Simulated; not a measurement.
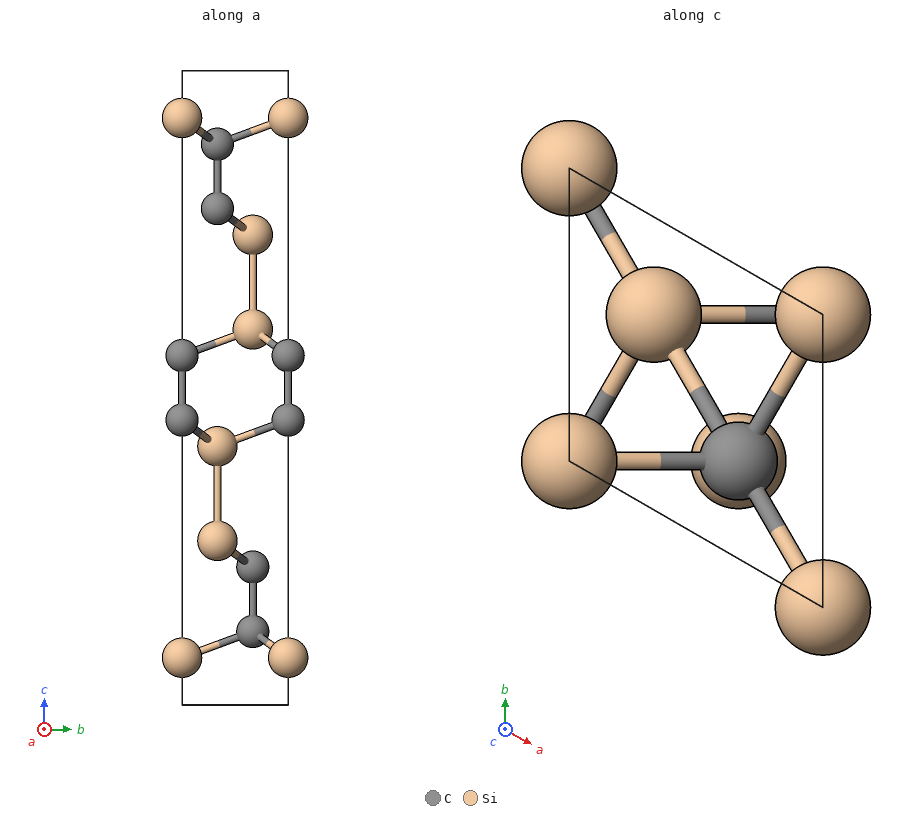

The image is a ball-and-stick drawing of a crystal, viewed along the a axis and along the c axis. One conventional unit cell is framed, with atoms on its boundary repeated.

SiC, space group R-3m (No. 166), a = 3.08 Å, b = 3.08 Å, c = 15.96 Å, α = 90.00°, β = 90.00°, γ = 120.00°.

Computational set-up: difference of finished runs, DFT, PBE0, plane waves, PAW, E_cut = 420 eV.

How large a gap does the method give, if there is one?

Answer. A semiconductor at this level, with a gap of 1.97 eV.

It goes back to a structure type filled with these elements by a generator (whether the compound takes this form wasn't checked). Earlier steps of the study may have refined or changed the cell and positions. A calculation with the program used it as input.
